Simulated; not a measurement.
## Single-point calculation, with input and output: Sb2Mo

Sb2Mo (P6/mmm, 3 atoms in the cell), computed with DFT, r2SCAN, plane waves, norm-conserving potentials.

The structure was built on a prototype by a generator; it need not be a known phase. The run did not end well.

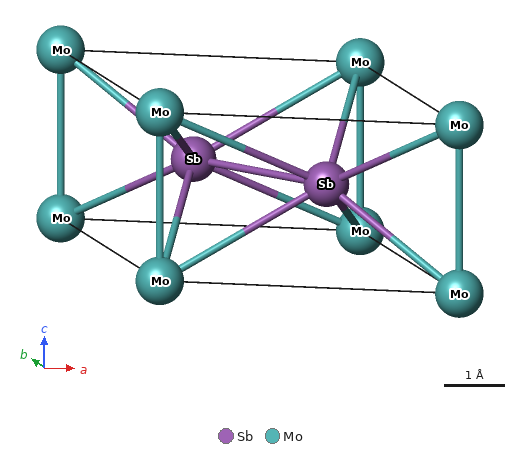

*The input geometry (ball-and-stick view of the cell of the calculation, seen slightly off an axis).*

**Input file**
```yaml
crystal:
  lattice:
    - [5.1199089736, 0.0, 0.0]
    - [-2.5599544868, 4.4339712362, 0.0]
    - [0.0, 0.0, 2.895765525]
  atoms:
    - { symbol: Sb, position: [0.3333333333, 0.6666666667, 0.5] }
    - { symbol: Sb, position: [0.6666666667, 0.3333333333, 0.5] }
    - { symbol: Mo, position: [0.0, 0.0, 0.0] }
kpoints:
  mp_grid: { grid: [12, 12, 16] }
hamiltonian:
  xc: r2scan
  pseudopotentials: { kind: nc }
scf:
  occupations: { method: gaussian, width: 0.1 }
output:
  forces: true
  eigenvalues: true
  stress: true
```

Machine: 1 thread of Arm Neoverse V2, 24 GiB of memory available, shared host.

Command:
```bash
dft run input.yaml --threads 1 --pin off --max-ram 2560MiB --backend cpu --events-out ev --progress --plain --runs-dir out
```

**The program's output**
```
Engine: dft, aarch64-unknown-linux-gnu
Pseudopotentials: kind: nc
Pseudopotential: Sb, nc, valence charge 15, recommended cutoff 1230 eV (normal), Sb.nc.paw
Pseudopotential: Mo, nc, valence charge 14, recommended cutoff 1088.45545 eV (normal), Mo.nc.paw
Functional definition: r2SCAN
  parameter k0 = 0.174
  parameter k1 = 0.065
  parameter a1 = 4.9479
  exchange = r2scan_x(k0 = k0, k1 = k1, a1 = a1)
  correlation = r2scan_c
Crystal: 3 atoms, lattice volume = 65.738 Å³
Basis set: ecut = 1230 eV, 6467 PW (Γ), exchange–correlation on 240×240×144 points (64 copies of the dense FFT grid, shifted against one another)
Bands: 27, of which v1, the nominal top of the filled ones, is band 22 counted from 1 (21 counted from 0)
Symmetry: 24 space group operations
Space group: P6/mmm (ITA 191), of the structure as read, at distance tolerance 4.0e-5 Å
k-points: 171 of 2304
Non-local potential: Sb, projectors of the file, l = 0: 3, l = 1: 3, l = 2: 2, l = 3: 1
Non-local potential: Mo, projectors of the file, l = 0: 2, l = 1: 2, l = 2: 2, l = 3: 1
Initial density: superposition of atomic densities (chi_scale 0.1, normalization cell, long waves kept (reshape's long-wave potential 0.00 eV rms))
Initial wavefunctions: pseudopotential atomic-orbital guess
Functional: x = r2scan, c = r2scan; τ floored in thin density (d = 2e-4 eV/Å³)
SCF iter   1: F=—  HF=-7215.027833 eV  |F-HF|=—  |Δ(HF+E_count)|=         —  Δρ=6.23e-2  dr2=4.51e0  dr2_τ=1.21e0  ethr=3.10e-3  ⟨swp⟩=13.3  Hψ=35422  notcnv=0
preconditioner: auto → Kerker (q_TF=auto, 2.552 Å⁻¹)  [metal: Δε(μ)=0.021 eV  Ē_g=7.062 eV  σ=0.100 eV  W_gap=0.12  n_scr=14 (ndim 8)  ℏωp=18.3 eV  f_vac=0.000  D(μ)=3.59/eV (n_scr^D=32)]
SCF iter   2: F=—  HF=-7214.435729 eV  |F-HF|=—  |Δ(HF+E_count)|=   5.92e-1  Δρ=1.80e-2  dr2=2.04e-1  dr2_τ=9.40e-1  ethr=3.10e-3  ⟨swp⟩=4.7  Hψ=12192  notcnv=0  defer=89
SCF iter   3: F=—  HF=-7214.466580 eV  |F-HF|=—  |Δ(HF+E_count)|=   3.09e-2  Δρ=1.21e-2  dr2=7.98e-2  dr2_τ=1.32e-2  ethr=4.63e-4  ⟨swp⟩=3.9  Hψ=8415  notcnv=0  defer=90
SCF iter   4: F=—  HF=-7214.486408 eV  |F-HF|=—  |Δ(HF+E_count)|=   1.98e-2  Δρ=2.09e-3  dr2=4.09e-3  dr2_τ=2.50e-3  ethr=1.81e-4  ⟨swp⟩=3.7  Hψ=11077  notcnv=0  defer=90
SCF iter   5: F=—  HF=-7214.485771 eV  |F-HF|=—  |Δ(HF+E_count)|=   6.37e-4  Δρ=6.18e-4  dr2=2.57e-4  dr2_τ=1.05e-3  ethr=9.30e-6  ⟨swp⟩=4.9  Hψ=11203  notcnv=0  defer=90
SCF iter   6: F=—  HF=-7214.485813 eV  |F-HF|=—  |Δ(HF+E_count)|=   4.19e-5  Δρ=1.76e-4  dr2=3.49e-5  dr2_τ=1.16e-5  ethr=5.84e-7  ⟨swp⟩=3.8  Hψ=10212  notcnv=0  defer=90
SCF iter   7: F=—  HF=-7214.486062 eV  |F-HF|=—  |Δ(HF+E_count)|=   2.49e-4  Δρ=4.75e-5  dr2=1.53e-6  dr2_τ=1.67e-6  ethr=7.93e-8  ⟨swp⟩=3.4  Hψ=7444  notcnv=0  defer=90
SCF iter   8: F=—  HF=-7214.486062 eV  |F-HF|=—  |Δ(HF+E_count)|=   7.85e-7  Δρ=1.95e-5  dr2=3.89e-7  dr2_τ=2.04e-7  ethr=3.47e-9  ⟨swp⟩=4.3  Hψ=11264  notcnv=0  defer=90
```

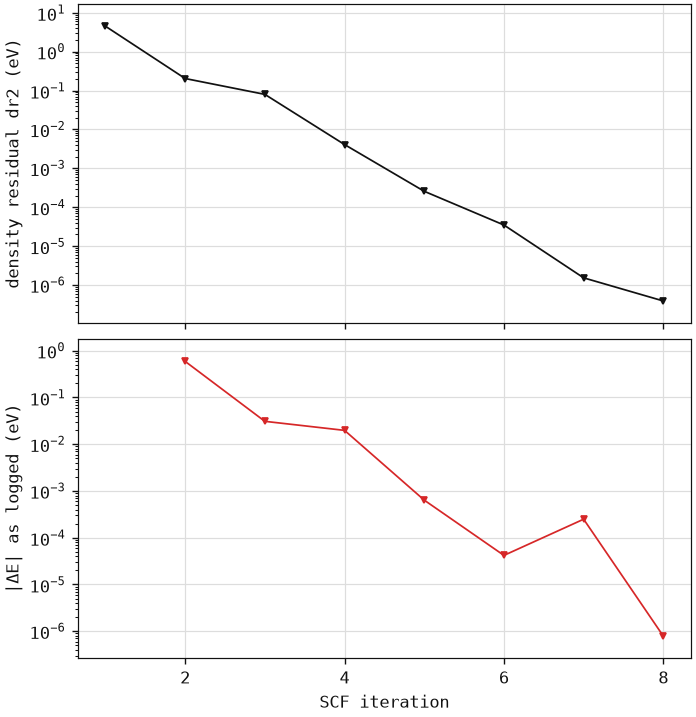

*Convergence of the self-consistent field: density residual dr2 and size of the energy change against the SCF iteration.*

The run ended after 8 iterations.

**Outcome**

```json
{"quantity": "outcome", "value": "stopped at the time limit"}
{"quantity": "space group (tolerance 0.01 Å)", "value": "P6/mmm (191)"}
{"quantity": "wall time", "value": "3 min"}
{"quantity": "peak memory", "value": "1.5 GiB"}
```

**Diagnosis**

Settings chosen away from the usual ones: hamiltonian.pseudopotentials set to {"kind": "nc"}; basis.ecutwfc removed. The run was cut off by its time limit, so the output is incomplete.
